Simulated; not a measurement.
# Interface layers in Ti/MgO/Ti

The clean Ti/MgO/Ti junction against two with a changed interface. Both electrodes are Ti hcp(0001); the barrier is MgO rock salt(111) (O and O faces). In the first transport cell, after relaxation, the nearest pair of electrode and barrier is Ti–O at 1.82 Å, along the normal, at the lower face and Ti–O at 1.81 Å, along the normal, at the upper one. Added layers are forced onto the same net, whatever their own spacing. All share a net of side 2.93 Å, which strains the lower electrode by +0.0 % and the barrier by -2.5 %, against typed lattice constants near PBE's. The first steps treat the bulk electrodes alone.

Method: PBE DFT, plane waves, PAW files, in the first sound run; inputs show where later runs differ.

### 1. Set-up

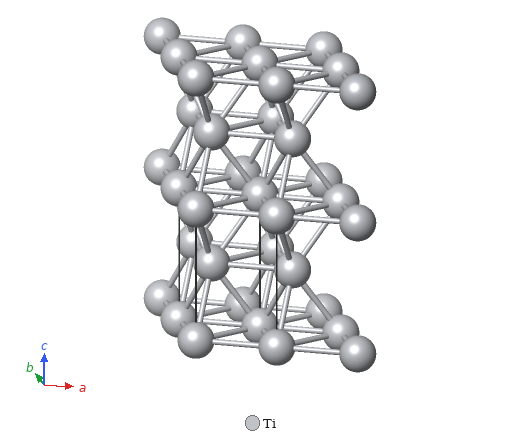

The starting structure, seen slightly off an axis (titanium light grey). 2×2×2 cells are drawn. Some periodic images of atoms are drawn too.

### 2. The strained electrode

The electrode is held to the junction's net and relaxed along the normal; its spacing is used for the ideal lead layers.

Contents of input.yaml:

```yaml
crystal:
  lattice:
    - [2.93, 0.0, 0.0]
    - [-1.465, 2.5374544331, 0.0]
    - [0.0, 0.0, 4.65]
  atoms:
    - { symbol: Ti, position: [0.0, 0.0, 0.0] }
    - { symbol: Ti, position: [0.3333333333, 0.6666666667, 0.5] }
kpoints:
  mp_grid: { grid: [18, 18, 7] }
scf:
  occupations: { method: fermi_dirac, width: 0.1 }
  max_iter: 150
hamiltonian:
  xc: pbe
relax:
  f_tol: 0.01
  max_steps: 40
  cell: { fix: [a, b, angles] }
```

On the command line:

```console
$ dft run input.yaml --threads 4 --pin off --max-ram 12288MiB --backend cpu --events-out ev --progress --plain --runs-dir out
```

Numbers of over 12 decimals in the logs are rounded to 6 here.

The log of the run:

```text
Engine: dft, aarch64-unknown-linux-gnu
Pseudopotentials: kind: paw
Pseudopotential: Ti, paw, valence charge 12, recommended cutoff 420 eV (normal), Ti.paw
Functional definition: PBE
  parameter kappa = 0.804
  parameter beta = 0.066725
  exchange = pbe_x(kappa = kappa, mu = beta*pi^2/3)
  correlation = pbe_c(beta = beta)
Crystal: 2 atoms, lattice volume = 34.572 Å³
Basis set: ecut = 420 eV, 687 PW (Γ), exchange–correlation on 40×40×64 points (8 copies of the dense FFT grid, shifted against one another)
Bands: 16, of which v1, the nominal top of the filled ones, is band 12 counted from 1 (11 counted from 0)
Symmetry: 24 space group operations
Space group: P63/mmc (ITA 194), of the structure as read, at distance tolerance 3.3e-5 Å
k-points: 148 of 2268
Non-local potential: Ti, projectors of the file, l = 0: 3, l = 1: 2, l = 2: 3, l = 3: 1
PAW form: soft (Blöchl's): semilocal exchange-correlation on the pseudo side does not see the compensation charge
PAW one-centre angular grid: Ti, 590 points (default); XC on 64 Gauss nodes
Initial density: superposition of atomic densities (neutral atoms: chi_scale 0, normalization atom), corrected by the library's trained network
Initial wavefunctions: pseudopotential atomic-orbital guess
Functional: x = pbe(κ = 0.804, μ = 0.219515), c = pbe(β = 0.066725)
SCF iter   1: F=—  HF=-4999.369219 eV  |F-HF|=—  |Δ(HF+E_count)|=         —  Δρ=4.17e-3  dr2=2.66e-3  ethr=1.77e-3  ⟨swp⟩=3.6  Hψ=9533  notcnv=0
preconditioner: auto → none  [metal: Δε(μ)=0.004 eV  Ē_g=2.849 eV  σ=0.100 eV  W_gap=0.01  n_scr=8 (ndim 8)  ℏωp=17.9 eV  f_vac=0.000  D(μ)=2.19/eV (n_scr^D=22)  sad-step TF]
SCF iter   2: F=—  HF=-4999.368697 eV  |F-HF|=—  |Δ(HF+E_count)|=   5.22e-4  Δρ=2.17e-3  dr2=7.88e-4  ethr=1.11e-5  ⟨swp⟩=1.0  Hψ=3561  notcnv=0
SCF iter   3: F=—  HF=-4999.368905 eV  |F-HF|=—  |Δ(HF+E_count)|=   2.08e-4  Δρ=2.56e-4  dr2=9.63e-6  ethr=3.28e-6  ⟨swp⟩=2.4  Hψ=3466  notcnv=0
SCF iter   4: F=—  HF=-4999.368929 eV  |F-HF|=—  |Δ(HF+E_count)|=   2.40e-5  Δρ=7.72e-5  dr2=1.78e-6  ethr=4.01e-8  ⟨swp⟩=2.2  Hψ=3965  notcnv=0
iter 5 did not close the SCF: its close was put off for the readings that it lacked (scf_convergence_deferred on its scf_iter line)
SCF iter   5: F=-4999.368928 eV  HF=-4999.368928 eV  |F-HF|=2.83e-9  |Δ(HF+E_count)|=   5.37e-7  Δρ=9.09e-6  dr2=1.75e-8  ethr=7.41e-9  ⟨swp⟩=2.2  Hψ=3796  notcnv=0
SCF iter   6: F=-4999.368928 eV  HF=-4999.368928 eV  |F-HF|=8.19e-12  |Δ(HF+E_count)|=   7.07e-9  Δρ=7.11e-7  dr2=1.03e-10  ethr=7.28e-11  ⟨swp⟩=1.9  Hψ=7189  notcnv=0
SCF 1 converged in 6 iterations: F = -4999.368928 eV  dr2 = 1.03e-10
  greatest PAW one-centre occupation: 0.999 electrons in one spin orbital (limit 2), on the Ti atom at site 1 (counted from 0), in its partial waves of l = 0
relax step   1: F+E_penalty+E_count = -4999.36892825 eV  Δ(F+E_penalty+E_count) = +0.000e0 eV  max|allowed force component| = 7.401e-17 eV/Å  Δτ_max = 0.0000 Å  P = +0.841 GPa  Ω = 34.572 Å³  fix = [a, b, alpha, beta, gamma]  reactions: a +0.921, b +0.921 GPa  (6 SCF iters, dr2 threshold 1.00e-7 eV, accepted)
Crystal: 2 atoms, lattice volume = 34.747 Å³
Initial density: handed on by an earlier stage of this run
Initial wavefunctions: those handed on with the density
iter 1 solved again at ethr=5.50e-8 eV; its pass at ethr=3.10e-3 eV (dr2=1.32e-5 eV) is discarded
SCF iter   1: F=—  HF=-4999.369109 eV  |F-HF|=—  |Δ(HF+E_count)|=         —  Δρ=2.74e-4  dr2=2.02e-5  ethr=5.50e-8  ⟨swp⟩=2.3  Hψ=16039  notcnv=0
preconditioner: auto → none  [metal: Δε(μ)=0.007 eV  Ē_g=2.829 eV  σ=0.100 eV  W_gap=0.02  n_scr=8 (ndim 8)  ℏωp=17.8 eV  f_vac=0.000  D(μ)=2.24/eV (n_scr^D=22)]
SCF iter   2: F=—  HF=-4999.369134 eV  |F-HF|=—  |Δ(HF+E_count)|=   2.51e-5  Δρ=1.12e-4  dr2=1.62e-6  ethr=5.50e-8  ⟨swp⟩=3.0  Hψ=4852  notcnv=0
iter 3 did not close the SCF: its close was put off for the readings that it lacked (scf_convergence_deferred on its scf_iter line)
SCF iter   3: F=-4999.369135 eV  HF=-4999.369135 eV  |F-HF|=8.77e-8  |Δ(HF+E_count)|=   6.88e-7  Δρ=3.18e-5  dr2=1.21e-7  ethr=6.73e-9  ⟨swp⟩=2.1  Hψ=2983  notcnv=0
iter 4 did not close the SCF: its close was put off for the readings that it lacked (scf_convergence_deferred on its scf_iter line)
SCF iter   4: F=-4999.369135 eV  HF=-4999.369135 eV  |F-HF|=1.18e-9  |Δ(HF+E_count)|=   1.13e-7  Δρ=3.66e-6  dr2=2.39e-9  ethr=5.05e-10  ⟨swp⟩=2.0  Hψ=2936  notcnv=0
iter 5 did not close the SCF: its close was put off for the readings that it lacked (scf_convergence_deferred on its scf_iter line)
SCF iter   5: F=-4999.369135 eV  HF=-4999.369135 eV  |F-HF|=3.18e-11  |Δ(HF+E_count)|=   1.54e-9  Δρ=4.48e-7  dr2=4.97e-11  ethr=9.96e-12  ⟨swp⟩=2.1  Hψ=3173  notcnv=0
SCF iter   6: F=-4999.369135 eV  HF=-4999.369135 eV  |F-HF|=9.09e-13  |Δ(HF+E_count)|=  1.91e-11  Δρ=5.35e-8  dr2=3.15e-13  ethr=1.00e-12  ⟨swp⟩=1.0  Hψ=5330  notcnv=0
SCF 2 converged in 6 iterations: F = -4999.369135 eV  dr2 = 3.15e-13
relax step   2: F+E_penalty+E_count = -4999.36913506 eV  Δ(F+E_penalty+E_count) = -2.068e-4 eV  max|allowed force component| = 1.203e-16 eV/Å  Δτ_max = 0.0000 Å  P = +0.265 GPa  Ω = 34.747 Å³  energy of the carried Pulay correction = -1.641e-5 eV  fix = [a, b, alpha, beta, gamma]  reactions: a +0.532, b +0.532 GPa  (6 SCF iters, dr2 threshold 2.00e-7 eV, accepted)
Crystal: 2 atoms, lattice volume = 34.697 Å³
iter 1 solved again at ethr=4.68e-9 eV; its pass at ethr=3.10e-3 eV (dr2=1.12e-6 eV) is discarded
SCF iter   1: F=—  HF=-4999.369157 eV  |F-HF|=—  |Δ(HF+E_count)|=         —  Δρ=7.73e-5  dr2=1.63e-6  ethr=4.68e-9  ⟨swp⟩=2.2  Hψ=15523  notcnv=0
preconditioner: auto → none  [metal: Δε(μ)=0.008 eV  Ē_g=2.834 eV  σ=0.100 eV  W_gap=0.02  n_scr=8 (ndim 8)  ℏωp=17.8 eV  f_vac=0.000  D(μ)=2.23/eV (n_scr^D=22)]
iter 2 did not close the SCF: its close was put off for the readings that it lacked (scf_convergence_deferred on its scf_iter line)
SCF iter   2: F=-4999.369182 eV  HF=-4999.369181 eV  |F-HF|=5.11e-8  |Δ(HF+E_count)|=   2.41e-5  Δρ=3.21e-5  dr2=1.32e-7  ethr=4.68e-9  ⟨swp⟩=3.0  Hψ=4868  notcnv=0
iter 3 did not close the SCF: its close was put off for the readings that it lacked (scf_convergence_deferred on its scf_iter line)
SCF iter   3: F=-4999.369182 eV  HF=-4999.369182 eV  |F-HF|=6.79e-9  |Δ(HF+E_count)|=   5.32e-8  Δρ=8.94e-6  dr2=9.64e-9  ethr=5.52e-10  ⟨swp⟩=2.1  Hψ=2976  notcnv=0
iter 4 did not close the SCF: its close was put off for the readings that it lacked (scf_convergence_deferred on its scf_iter line)
SCF iter   4: F=-4999.369182 eV  HF=-4999.369182 eV  |F-HF|=8.64e-11  |Δ(HF+E_count)|=   8.72e-9  Δρ=1.03e-6  dr2=1.96e-10  ethr=4.02e-11  ⟨swp⟩=2.0  Hψ=2934  notcnv=0
iter 5 did not close the SCF: its close was put off for the readings that it lacked (scf_convergence_deferred on its scf_iter line)
SCF iter   5: F=-4999.369182 eV  HF=-4999.369182 eV  |F-HF|=4.55e-12  |Δ(HF+E_count)|=  1.18e-10  Δρ=1.51e-7  dr2=5.01e-12  ethr=1.00e-12  ⟨swp⟩=2.0  Hψ=2951  notcnv=0
SCF iter   6: F=-4999.369182 eV  HF=-4999.369182 eV  |F-HF|=1.82e-12  |Δ(HF+E_count)|=  3.64e-12  Δρ=1.35e-8  dr2=2.38e-14  ethr=1.00e-12  ⟨swp⟩=1.0  Hψ=5328  notcnv=0
SCF 3 converged in 6 iterations: F = -4999.369182 eV  dr2 = 2.38e-14
relax step   3: F+E_penalty+E_count = -4999.36918156 eV  Δ(F+E_penalty+E_count) = -4.650e-5 eV  max|allowed force component| = 3.423e-16 eV/Å  Δτ_max = 0.0000 Å  P = +0.426 GPa  Ω = 34.697 Å³  energy of the carried Pulay correction = -1.178e-5 eV  fix = [a, b, alpha, beta, gamma]  reactions: a +0.641, b +0.641 GPa  (6 SCF iters, dr2 threshold 1.80e-7 eV, accepted)
Initial wavefunctions: pseudopotential atomic-orbital guess (no wavefunctions were taken with the density)
iter 1 solved again at ethr=1.03e-9 eV; its pass at ethr=3.10e-3 eV (dr2=2.48e-7 eV) is discarded
SCF iter   1: F=—  HF=-4999.369169 eV  |F-HF|=—  |Δ(HF+E_count)|=         —  Δρ=5.11e-6  dr2=1.12e-9  ethr=1.03e-9  ⟨swp⟩=3.0  Hψ=16522  notcnv=0
SCF iter   2: F=—  HF=-4999.369193 eV  |F-HF|=—  |Δ(HF+E_count)|=   2.44e-5  Δρ=2.47e-6  dr2=2.38e-10  ethr=4.68e-12  ⟨swp⟩=2.0  Hψ=4403  notcnv=0
SCF iter   3: F=—  HF=-4999.369193 eV  |F-HF|=—  |Δ(HF+E_count)|=   1.56e-9  Δρ=1.01e-6  dr2=3.58e-11  ethr=1.00e-12  ⟨swp⟩=2.7  Hψ=4159  notcnv=0
iter 4 did not close the SCF: its close was put off for the readings that it lacked (scf_convergence_deferred on its scf_iter line)
SCF iter   4: F=-4999.369193 eV  HF=-4999.369193 eV  |F-HF|=9.09e-13  |Δ(HF+E_count)|=  3.23e-10  Δρ=1.26e-7  dr2=2.40e-12  ethr=1.00e-12  ⟨swp⟩=1.0  Hψ=2369  notcnv=0
iter 5 did not close the SCF: its close was put off for the readings that it lacked (scf_convergence_deferred on its scf_iter line)
SCF iter   5: F=-4999.369193 eV  HF=-4999.369193 eV  |F-HF|=1.82e-12  |Δ(HF+E_count)|=  3.64e-12  Δρ=2.48e-8  dr2=6.86e-14  ethr=1.00e-12  ⟨swp⟩=1.0  Hψ=2368  notcnv=0
iter 6 did not close the SCF: its close was put off for the readings that it lacked (scf_convergence_deferred on its scf_iter line)
SCF iter   6: F=-4999.369193 eV  HF=-4999.369193 eV  |F-HF|=2.73e-12  |Δ(HF+E_count)|=  1.82e-12  Δρ=7.05e-9  dr2=9.19e-15  ethr=1.00e-12  ⟨swp⟩=1.0  Hψ=2368  notcnv=0
iter 7 did not close the SCF: its close was put off for the readings that it lacked (scf_convergence_deferred on its scf_iter line)
SCF iter   7: F=-4999.369193 eV  HF=-4999.369193 eV  |F-HF|=3.64e-12  |Δ(HF+E_count)|=  9.09e-13  Δρ=1.81e-9  dr2=4.08e-16  ethr=1.00e-12  ⟨swp⟩=1.0  Hψ=2368  notcnv=0
SCF iter   8: F=-4999.369193 eV  HF=-4999.369193 eV  |F-HF|=9.09e-13  |Δ(HF+E_count)|=  9.09e-13  Δρ=6.40e-10  dr2=6.95e-17  ethr=1.00e-12  ⟨swp⟩=1.0  Hψ=5338  notcnv=0
SCF 4 converged in 8 iterations: F = -4999.369193 eV  dr2 = 6.95e-17
relax step   4: F+E_penalty+E_count = -4999.36919299 eV  Δ(F+E_penalty+E_count) = -1.143e-5 eV  max|allowed force component| = 3.146e-16 eV/Å  Δτ_max = 0.0000 Å  P = +0.426 GPa  Ω = 34.697 Å³  fix = [a, b, alpha, beta, gamma]  reactions: a +0.640, b +0.640 GPa  stress off target by 3.30e-3 GPa on what of the cell is left free  SCF on the basis re-selected at this cell (its energy is not comparable with the rows above)  (8 SCF iters)
basis re-selected at this cell: Δ(F+E_penalty+E_count) = -1.143e-5 eV, ΔP = -0.001 GPa vs the last step (what re-selecting the basis moved, of the pressure what is left beyond the Pulay correction that the steps carried, after the strain that the cell walked since its last selection, with what the two solves' SCF thresholds leave and, on support functions, any second-order correction that the steps lacked; it is no m [...]
SCF converged after 8 iterations
Free energy (F): -4999.369193 eV
Harris-Foulkes:  -4999.369193 eV  (|F-HF|=9.09e-13)
Internal energy: -4999.292254 eV  (E = F + TS)
E sigma→0 (E₀):  -4999.330724 eV
Entropy (-TS):   -0.076938 eV (-38.469 meV/atom)
Fermi energy:    13.377879 eV
--- Per-component energies (eV) ---
  E_band       = -314.259918
  E_kinetic    = 544.848174
  E_local      = -1624.386065  (includes V_loc(G=0)·N_el)
  E_nonlocal   = 16.122929
  E_hartree    = 667.399577
  E_xc         = -194.959677
  E_vxc        = -243.907300  (∫ρ·V_xc dr)
  E_paw        = -2095.150331  (= ΣΔE_a)
  E_vpaw       = -341.737037  (= ΣTr[D̂ρ^β])
  E_aug_tail   = 0.000226  (compensation charges beyond the density's cutoff)
  E_ewald      = -2313.167089
  E_smearing   = -0.076938  (= −TS)
  E_closure    = -0.000000  (closes the sum)
  Σ components = -4999.369193   (vs F -4999.369193, Δ=0.00e0)
--- Forces (eV/Å), atoms counted from 1 ---
  atom   1  Ti     0.00000000     0.00000000    -0.00000000
  atom   2  Ti     0.00000000    -0.00000000     0.00000000
  max |Σ_I F_I| component: 7.40e-17 eV/Å
--- Stress (GPa, compression-positive) ---
        0.640248       0.000000       0.000000
        0.000000       0.640248      -0.000000
        0.000000      -0.000000      -0.003297
  P = ⅓ Tr σ = 0.4257 GPa (4.257 kbar)
--- Band table (eV; the first three rows and the last of 148) ---
  k-point 0: bands = [... 8 lower, 7.2112, 10.7119, 14.1145, 14.1858, 14.1858, 14.2646, 14.6771, 14.6771]
  k-point 1: bands = [... 8 lower, 7.3820, 10.6173, 13.8466, 14.1148, 14.1148, 14.1708, 14.5883, 14.5883]
  k-point 2: bands = [... 8 lower, 7.8742, 10.2308, 13.4446, 13.9204, 14.0321, 14.0321, 14.3848, 14.3848]
  k-point 147: bands = [... 8 lower, 12.1064, 12.1883, 12.3106, 12.3106, 13.2060, 13.2060, 14.9495, 15.2720]
--- Relaxed structure (3 steps of the walk, 3 accepted, 1 SCFs on fresh bases) ---
  F+E_penalty+E_count = -4999.36919299 eV   max|allowed force component| = 3.146e-16 eV/Å   (the final SCF, on the basis selected at the relaxed cell)
  cell:  # Å, volume = 34.6972 Å³
    - [2.930000, 0, 0.0]
    - [-1.465000, 2.537454, 0.0]
    - [0.0, 0.0, 4.666897]
  atoms:
    - { symbol: Ti, position: [9.251858539620026e-18, -5.0885221963063393e-17, 0.0] }
    - { symbol: Ti, position: [0.333333, 0.666667, 0.5] }
```

The job ended after 4.3 s (4 threads of Arm Neoverse V2, shared host; peak memory 0.39 GiB).

Relaxation path:

```
step  energy less that of the first step (eV)  largest force component (eV/Å)  pressure (GPa)  volume (Å³)
   1                                   0.0000                          0.0000            0.84        34.57
   2                                  -0.0002                          0.0000            0.27        34.75
   3                                  -0.0003                          0.0000            0.43        34.70
  4*                                  -0.0003                          0.0000            0.43        34.70
```

Relaxation steps marked * repeat the geometry before them on a plane-wave basis chosen anew for their cell, so energy and pressure can jump there.

The run keeps the 24 symmetry operations that it works with, so distortions that break them were not tested.

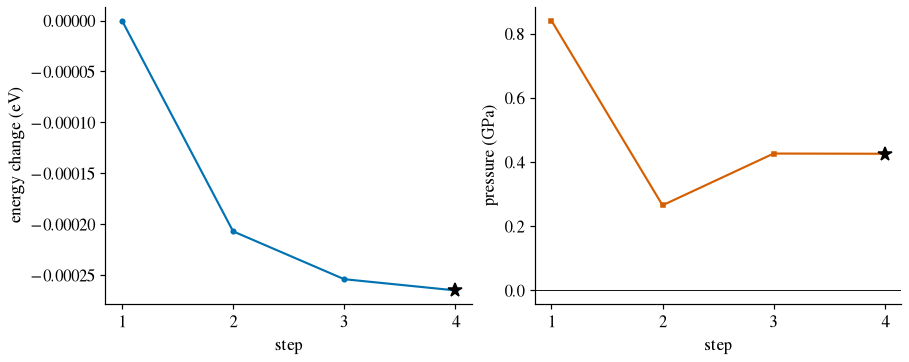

Energy and pressure along the relaxation. Stars mark steps on a basis chosen anew.

```
conventional cell, symmetrised  before  after  change
                         a (Å)   2.930  2.930  +0.0 %
                         b (Å)   2.930  2.930  +0.0 %
                         c (Å)   4.650  4.667  +0.4 %
              volume (Å³/atom)   17.29  17.35  +0.4 %
```

The relaxed structure:

```xyz
2
Lattice="2.9300 0.0000 0.0000 -1.4650 2.5375 0.0000 0.0000 0.0000 4.6669" Properties=species:S:1:pos:R:3 pbc="T T T"
Ti    0.0000    0.0000    0.0000
Ti    0.0000    1.6916    2.3334
```

This step gave:

| Property | Result |
| --- | --- |
| free energy | -4999.3692 eV |
| Fermi energy | 13.38 eV |
| pressure | 0.4257 GPa |

The cell grew by 0.4 % in volume.

(Part 1 of 6 ends here.)

[Logs are printed without paths, hosts, clocks, repeated set-up lines and the standing remarks that a program may print on its own settings, such as how far it seeks lower states.]

[Hosts, paths, dates, database ids (printed as entryN), source tags and the programs' standing remarks are cut or masked in the printed files.]
